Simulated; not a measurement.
## Geometry relaxation, with input and output: SnH3

- system: SnH3, multiplicity 2
- method: B3LYP/def2-SVP, UKS, core potentials def2-SVP

Figures and captions count atoms from 1; the log counts them from 0 in places.

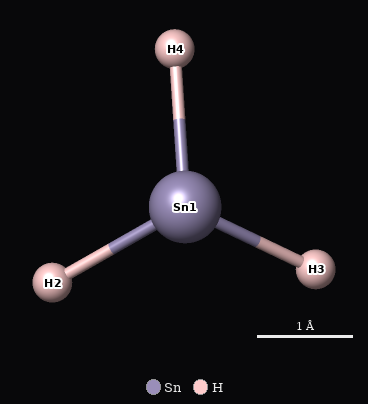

The structure as given in the input (ball-and-stick view, seen at a tilt; atoms are numbered from 1 in the order of the input). Sticks mark near contacts.

**The input**
```yaml
crystal:
  periodic: [false, false, false]
  atoms:
    - {symbol: Sn, position_ang: [0.000030, 0.000010, 0.000040]}
    - {symbol: H, position_ang: [0.823920, -0.853480, 1.222940]}
    - {symbol: H, position_ang: [-1.563610, 0.403420, 0.543140]}
    - {symbol: H, position_ang: [0.856470, 1.424640, -0.373640]}
basis:
  gaussian: {orbitals: def2-SVP}
magnetization: {spin_polarized: true, initial_magnetization: 1}
hamiltonian: {xc: {name: B3LYP}}
relax: {}
```

Machine: 1 thread of Arm Neoverse V1, 24 GiB of memory available, shared host.

Launched with:
```bash
dft run in.yaml --threads 1 --pin off --max-ram 3480MiB --events-out events.jsonl --progress --plain --runs-dir runs
```

**The program's output**
```
The last accepted step is kept in runs//last_step.txt (removed where the run ends without a failure and the disk answers)
Functional definition: B3LYP
  name "B3LYP"
  parameter a0 = 0.2
  parameter ax = 0.72
  parameter ac = 0.81
  exchange = (1 - a0 - ax)*slater_x + ax*b88_x + a0*exact_x
  correlation = (1 - ac)*vwn_rpa_c + ac*lyp_c
539 factors; integrals over basis functions are off by at most 2.6e-4 eV
mean field evaluation 1: about -5880.2298 eV, gradient 6.6e0 eV
mean field evaluation 2: about -5880.5112 eV, gradient 3.4e0 eV
mean field evaluation 4: about -5880.5985 eV, gradient 1.2e-1 eV
mean field evaluation 8: about -5880.5972 eV, gradient 3.2e-3 eV
mean field -5880.59718872 eV, -216.1079606735 hartree, gradient 8.4e-5 eV, S^2 0.750789; 0 other end points of the search recorded, 0 dependent functions left out
the calculation of the forces begins
reference -5880.59739613 eV, -216.1079682957 hartree; 13, 12 occupied and 28, 29 virtual orbitals, 539 factors
relax step   1: F+E_penalty+E_count = -5880.59718872 eV  Δ(F+E_penalty+E_count) = +0.000e0 eV  max|allowed force component| = 3.334e-1 eV/Å  Δτ_max = 0.0000 Å  (21 SCF iters, accepted)
these checks for a lower state are left out or cut short: starts, cluster_reference, orbital_swaps, neighbouring_geometries, increment
539 factors; integrals over basis functions are off by at most 2.6e-4 eV
mean field evaluation 16: about -5880.6104 eV, gradient 1.6e-5 eV
mean field -5880.61041878 eV, -216.1084468694 hartree, gradient 6.3e-5 eV, S^2 0.750831; 0 other end points of the search recorded, 0 dependent functions left out
the calculation of the forces begins
reference -5880.61062786 eV, -216.1084545529 hartree; 13, 12 occupied and 28, 29 virtual orbitals, 539 factors
relax step   2: F+E_penalty+E_count = -5880.61041878 eV  Δ(F+E_penalty+E_count) = -1.323e-2 eV  max|allowed force component| = 1.262e-1 eV/Å  Δτ_max = 0.0369 Å  (24 SCF iters, accepted)
these checks for a lower state are left out or cut short: starts, cluster_reference, orbital_swaps, neighbouring_geometries, increment
539 factors; integrals over basis functions are off by at most 2.6e-4 eV
mean field -5880.61264173 eV, -216.1085285612 hartree, gradient 4.1e-5 eV, S^2 0.750831; 0 other end points of the search recorded, 0 dependent functions left out
the calculation of the forces begins
reference -5880.61285030 eV, -216.1085362258 hartree; 13, 12 occupied and 28, 29 virtual orbitals, 539 factors
relax step   3: F+E_penalty+E_count = -5880.61264173 eV  Δ(F+E_penalty+E_count) = -2.223e-3 eV  max|allowed force component| = 2.990e-2 eV/Å  Δτ_max = 0.0161 Å  (23 SCF iters, accepted)
these checks for a lower state are left out or cut short: starts, cluster_reference, orbital_swaps, neighbouring_geometries, increment
539 factors; integrals over basis functions are off by at most 2.6e-4 eV
mean field -5880.61275527 eV, -216.1085327336 hartree, gradient 2.2e-5 eV, S^2 0.750820; 0 other end points of the search recorded, 0 dependent functions left out
the calculation of the forces begins
reference -5880.61296386 eV, -216.1085403992 hartree; 13, 12 occupied and 28, 29 virtual orbitals, 539 factors
relax step   4: F+E_penalty+E_count = -5880.61275527 eV  Δ(F+E_penalty+E_count) = -1.135e-4 eV  max|allowed force component| = 1.697e-2 eV/Å  Δτ_max = 0.0088 Å  (21 SCF iters, accepted)
these checks for a lower state are left out or cut short: starts, cluster_reference, orbital_swaps, neighbouring_geometries, increment
539 factors; integrals over basis functions are off by at most 2.6e-4 eV
mean field evaluation 32: about -5880.6128 eV, gradient 6.4e-5 eV
mean field -5880.61279389 eV, -216.1085341530 hartree, gradient 6.4e-5 eV, S^2 0.750824; 0 other end points of the search recorded, 0 dependent functions left out
the calculation of the forces begins
reference -5880.61300248 eV, -216.1085418186 hartree; 13, 12 occupied and 28, 29 virtual orbitals, 539 factors
relax step   5: F+E_penalty+E_count = -5880.61279389 eV  Δ(F+E_penalty+E_count) = -3.862e-5 eV  max|allowed force component| = 5.565e-5 eV/Å  Δτ_max = 0.0029 Å  (18 SCF iters, accepted)
```

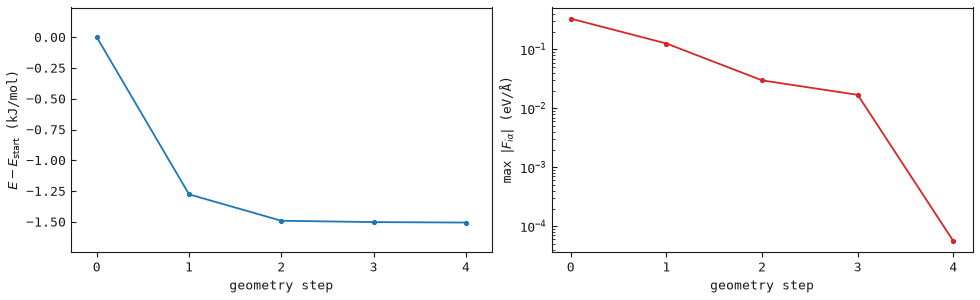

Progress of the relaxation, step by step (the first geometry is step 0 here and step 1 in the log).

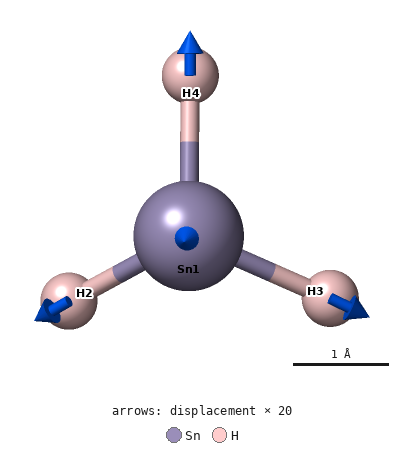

The starting structure with the displacements as blue arrows, magnified 20 times (ball-and-stick view, seen at a tilt). The two geometries are laid on each other by the best rigid fit. The largest moves after the best rigid fit, 0.024 Å, are those of H2, H3 and H4. Largest moves by element: H 0.024 Å, Sn 0.017 Å. Among the contacts that change: Sn1–H2 1.704 → 1.733 Å. The energy falls by 1.51 kJ/mol in 4 geometry steps. The largest force component goes from 0.33 to under 0.0001 eV/Å. (Atoms are counted from 1 in the order of the input.)

```
539 factors; integrals over basis functions are off by at most 2.6e-4 eV
mean field -5880.61279389 eV, -216.1085341530 hartree, gradient 6.4e-5 eV, S^2 0.750824; 1 other end points of the search recorded, 0 dependent functions left out
the calculation of the forces begins
reference -5880.61300248 eV, -216.1085418186 hartree; 13, 12 occupied and 28, 29 virtual orbitals, 539 factors
Total energy: -5880.61300248 eV, -216.1085418186 hartree
Atom 0 at    -0.001032    -0.009404    -0.013554 Å, force    -0.000019    -0.000031    -0.000008 eV/Å
Atom 1 at     0.835412    -0.867286     1.238405 Å, force    -0.000024     0.000041    -0.000019 eV/Å
Atom 2 at    -1.586201     0.407596     0.548883 Å, force     0.000056    -0.000000     0.000001 eV/Å
Atom 3 at     0.868631     1.443683    -0.381253 Å, force    -0.000013    -0.000010     0.000026 eV/Å
Dipole moment:    -0.004907    -0.041088    -0.058722 e Å
```

**Trajectory as extended XYZ (Å, eV, eV/Å), 5 frames, from step=1 to step=5**
```
4
Properties=species:S:1:pos:R:3:forces:R:3 step=1 energy=-5880.59719
Sn    0.0000    0.0000    0.0000   -0.0246  -0.2090  -0.2992
H     0.8239   -0.8535    1.2229    0.1753  -0.1816   0.2616
H    -1.5636    0.4034    0.5431   -0.3334   0.0863   0.1168
H     0.8565    1.4246   -0.3736    0.1827   0.3044  -0.0792
4
Properties=species:S:1:pos:R:3:forces:R:3 step=2 energy=-5880.61042
Sn   -0.0006   -0.0064   -0.0093    0.0039   0.0343   0.0494
H     0.8417   -0.8781    1.2434   -0.0635   0.0824  -0.0770
H    -1.5996    0.4072    0.5482    0.1262  -0.0175  -0.0230
H     0.8754    1.4519   -0.3897   -0.0665  -0.0992   0.0505
4
Properties=species:S:1:pos:R:3:forces:R:3 step=3 energy=-5880.61264
Sn   -0.0014   -0.0127   -0.0184    0.0023   0.0207   0.0299
H     0.8343   -0.8645    1.2389    0.0009  -0.0092  -0.0085
H    -1.5838    0.4085    0.5504   -0.0040  -0.0066  -0.0099
H     0.8676    1.4433   -0.3785    0.0007  -0.0049  -0.0115
4
Properties=species:S:1:pos:R:3:forces:R:3 step=4 energy=-5880.61276
Sn   -0.0008   -0.0077   -0.0112   -0.0014  -0.0119  -0.0170
H     0.8357   -0.8684    1.2380    0.0014   0.0027   0.0065
H    -1.5871    0.4071    0.5481   -0.0013   0.0041   0.0057
H     0.8690    1.4437   -0.3825    0.0014   0.0052   0.0047
4
Properties=species:S:1:pos:R:3:forces:R:3 step=5 energy=-5880.61279
Sn   -0.0010   -0.0094   -0.0136    0.0000   0.0000   0.0000
H     0.8354   -0.8673    1.2384    0.0000   0.0000   0.0000
H    -1.5862    0.4076    0.5489    0.0001   0.0000   0.0000
H     0.8686    1.4437   -0.3813    0.0000   0.0000   0.0000
```

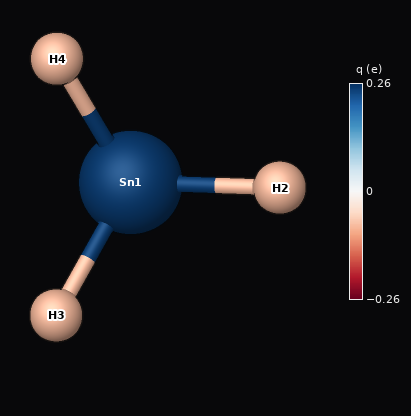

Mulliken charges, as the colour of each atom (ball-and-stick view, seen on its broad side; atoms are numbered from 1 in the order of the input). By element: Sn +0.25 and H −0.08 e.

**Key numbers**

| quantity | value |
| --- | --- |
| outcome | converged |
| total energy | −216.108542 hartree |
| basis functions | 41 |
| largest force | 0.000 eV/Å |
| ⟨S²⟩ | 0.751 |
| SCF solution under orbital rotations | stable |
| dipole moment | 0.35 D |
| wall time | 8.1 s |
| peak memory | 0.11 GiB |
